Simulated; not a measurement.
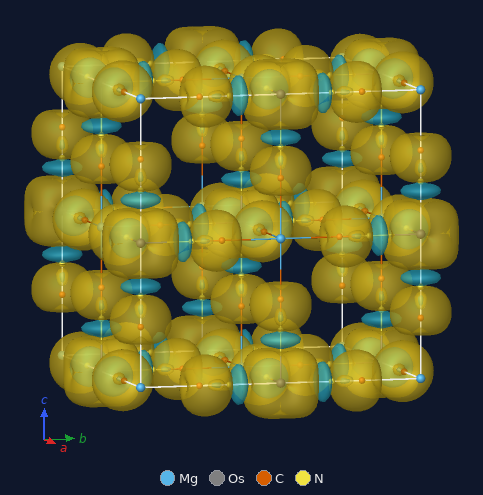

Figure 1: MgOsC₆N₆. Isosurfaces of the magnetisation density (up minus down) at +0.006 (yellow) and −0.006 e/Å³ (cyan), seen slightly off an axis. Sticks mark near contacts.

Space group Fm-3m; a structure generated by program, which may or may not match a known phase; spin-polarised.

Method: DFT PBE, scalar-relativistic, plane waves, PAW.

Core electrons are frozen (PAW), and the valence fields are smoothed inside the atomic spheres.

Question: Which atoms carry the moments, and with what signs?

Answer: The largest spin moments sit on Os: +0.8 μB (×4) in one cell of 56 atoms: parallel main moments, as they must be, since the calculation's own cell holds one magnetic site. The cell of the calculation (14 atoms) carries 2.0 μB of net spin moment.

Run time: the PBE cell relaxation behind this (14 atoms in its input) took 2.2 min on one thread of Intel Xeon Platinum 8375C (Ice Lake), with a peak memory of 0.93 GiB. The host was shared with other jobs. The program was a development build.
